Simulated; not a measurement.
Run report: C₆F₆ (charge −1), single-point calculation

C₆F₆, charge −1, multiplicity 2, SMILES F[C]1C(F)=C(F)C(F)=C(F)[C-]1F, computed with UKS B2PLYP/def2-TZVPPD.

The geometry comes from this level: PBE0-D4/def2-TZVPD.

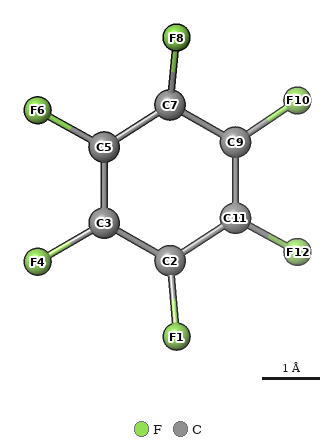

Fig. 1: The structure as given in the input (ball-and-stick view, seen at a tilt; atoms are numbered from 1 in the order of the input).

**Input file**
```yaml
crystal:
  periodic: [false, false, false]
  atoms:
    - { symbol: F, position_ang: [-2.61453934, -0.60636616, 0.499614] }
    - { symbol: C, position_ang: [-1.35863867, -0.33286078, -0.0036545] }
    - { symbol: C, position_ang: [-0.9471567, 0.99659264, -0.10585162] }
    - { symbol: F, position_ang: [-1.88066607, 1.95864932, -0.35531351] }
    - { symbol: C, position_ang: [0.37963722, 1.32096032, -0.11209982] }
    - { symbol: F, position_ang: [0.76170615, 2.60472786, -0.36734013] }
    - { symbol: C, position_ang: [1.35896994, 0.3315779, -0.01652534] }
    - { symbol: F, position_ang: [2.60384486, 0.66944981, 0.47490021] }
    - { symbol: C, position_ang: [0.94794568, -1.00054684, 0.04438997] }
    - { symbol: F, position_ang: [1.88535946, -1.9853941, -0.05834822] }
    - { symbol: C, position_ang: [-0.37884899, -1.32491013, 0.05070585] }
    - { symbol: F, position_ang: [-0.75702353, -2.63140985, -0.04534687] }
magnetization:
  spin_polarized: true
  initial_magnetization: 1
total_charge: -1
basis:
  gaussian: { orbitals: def2-TZVPPD.json }
hamiltonian:
  xc: { name: B2PLYP }
```

Run as:
```bash
dft run input.yaml --threads 8 --pin off --max-ram 22528MiB --backend cpu --events-out ev --progress --plain --runs-dir out
```

**Log**
```
Engine: dft, x86_64-unknown-linux-gnu
Functional definition: B2PLYP
  parameter a = 0.53
  parameter c = 0.27
  exchange = (1 - a)*b88_x + a*exact_x
  correlation = (1 - c)*lyp_c + c*(mp2_os + mp2_ss)
2972 factors; integrals over basis functions are off by at most 7.6e-4 eV
mean field evaluation 1: about -22493.4917 eV, gradient 2.3e1 eV
mean field evaluation 2: about -22493.7130 eV, gradient 2.3e1 eV
mean field evaluation 4: about -22495.8786 eV, gradient 3.4e0 eV
mean field evaluation 8: about -22495.9499 eV, gradient 5.9e-1 eV
mean field evaluation 16: about -22495.9597 eV, gradient 3.6e-3 eV
mean field -22495.95970210 eV, -826.7112707430 hartree, gradient 2.2e-6 eV, S^2 0.778754; 0 other end points of the search recorded, 0 dependent functions left out
12 core orbitals not correlated: weight in the atoms' cores, before any rotation towards them, 1.000 or more for the frozen orbitals, at most 0.000 for the correlated occupied ones
reference -22495.95991161 eV, -826.7112784425 hartree; 34, 33 occupied and 416, 417 virtual orbitals, 2972 factors
second order -79.30398906 eV of doubles, -0.00000000 eV of singles
Total energy: -22517.37198866 eV, -827.4981577603 hartree
```

**Key numbers**

| quantity | value |
| --- | --- |
| outcome | converged |
| total energy | −22517.3720 eV |
| mean-field energy | −22495.9599 eV |
| ⟨S²⟩ | 0.779 |
| SCF solution under orbital rotations | stable |
| hardware | 8 threads of Intel Xeon @ 2.50GHz (Skylake/Cascade Lake), 189 GiB of memory available, shared host |
| wall time | 1.7 min (CPU time 13 min) |
| peak memory | 4.2 GiB |
